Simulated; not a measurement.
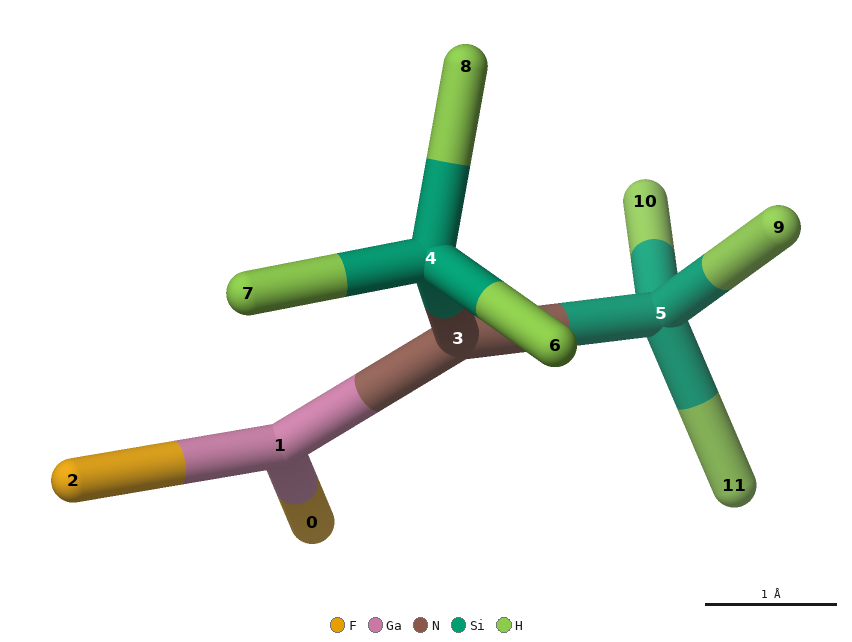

Starting geometry of the run. Atoms are numbered from 0, in the order of the input.

Input:

```yaml
crystal:
  periodic: [false, false, false]
  atoms:
    - {symbol: F, position_ang: [-3.070104, 0.577520, 0.466476]}
    - {symbol: Ga, position_ang: [-1.837470, -0.566645, 0.023022]}
    - {symbol: F, position_ang: [-2.399604, -2.159936, -0.368176]}
    - {symbol: N, position_ang: [-0.104300, -0.042819, -0.002960]}
    - {symbol: Si, position_ang: [1.164307, -1.161639, -0.428023]}
    - {symbol: Si, position_ang: [0.311496, 1.603392, 0.405734]}
    - {symbol: H, position_ang: [1.894820, -0.686871, -1.632088]}
    - {symbol: H, position_ang: [0.542469, -2.480066, -0.705488]}
    - {symbol: H, position_ang: [2.137621, -1.289557, 0.687984]}
    - {symbol: H, position_ang: [1.784441, 1.721443, 0.238540]}
    - {symbol: H, position_ang: [-0.053230, 1.918814, 1.809993]}
    - {symbol: H, position_ang: [-0.370446, 2.566375, -0.495026]}
basis:
  gaussian: {orbitals: "6-31G*"}
hamiltonian: {xc: {name: BLYP}}
md: {timestep: 2 fs, n_steps: 20, ensemble: nvt_nose_hoover, temperature: 300, initial_velocities: maxwell_boltzmann, seed: 297}
```

It was started with:

```sh
dft run in.yaml --threads 4 --pin off --events-out ev --progress --plain --max-ram 11315MiB
```

Output (its end):

```
mean field -75149.68307208 eV, -2761.6999146141 hartree, gradient 2.1e-5 eV, S^2 0.000000; 1 other end points of the search recorded, 0 dependent functions left out
the calculation of the forces begins
reference -75149.68351262 eV, -2761.6999308038 hartree; 45, 45 occupied and 85, 85 virtual orbitals, 1504 factors
md step    20: t =    40.00 fs  T =   152.9 K  F+E_penalty+E_count = -75149.68307208 eV  E_kin = 0.197658 eV  conserved = -75149.49433806 eV  (32 SCF iters)
Total energy: -75149.68351262 eV, -2761.6999308038 hartree
Atom 0 at    -3.245574     0.627698     0.258248 Å, force     0.780155    -0.548980    -0.053913 eV/Å
Atom 1 at    -1.886617    -0.534080     0.039213 Å, force     0.649054     0.181159    -0.294719 eV/Å
Atom 2 at    -2.338310    -2.244764    -0.145592 Å, force     0.016734     0.407674     0.077844 eV/Å
Atom 3 at    -0.023352    -0.032557    -0.111431 Å, force    -0.313471     0.001167    -0.059686 eV/Å
Atom 4 at     1.276455    -1.203880    -0.568472 Å, force    -1.340526    -0.363650     0.858980 eV/Å
Atom 5 at     0.351853     1.593463     0.538477 Å, force    -0.824495     0.137299     0.552545 eV/Å
Atom 6 at     2.070271    -0.859347    -1.723472 Å, force     0.450627     0.575758    -0.842211 eV/Å
Atom 7 at     0.567062    -2.477426    -0.920554 Å, force     0.111401     0.033051     0.154123 eV/Å
Atom 8 at     2.243380    -1.400856     0.556913 Å, force    -0.062512    -0.013950     0.073480 eV/Å
Atom 9 at     1.831609     1.891034     0.520796 Å, force    -0.229264    -0.196359    -0.061606 eV/Å
Atom 10 at    -0.192416     1.598565     1.978564 Å, force     0.410933     0.178255    -0.497716 eV/Å
Atom 11 at    -0.406772     2.709671    -0.176834 Å, force     0.351363    -0.391422     0.092880 eV/Å
Dipole moment:     0.475088     0.136753    -0.019327 e Å
```

Self-consistency was reached.

Timing: the run behind this (12 atoms in its input) took 44 s of wall time on 4 threads of Arm Neoverse V1. The host was shared, and the program was a development build.
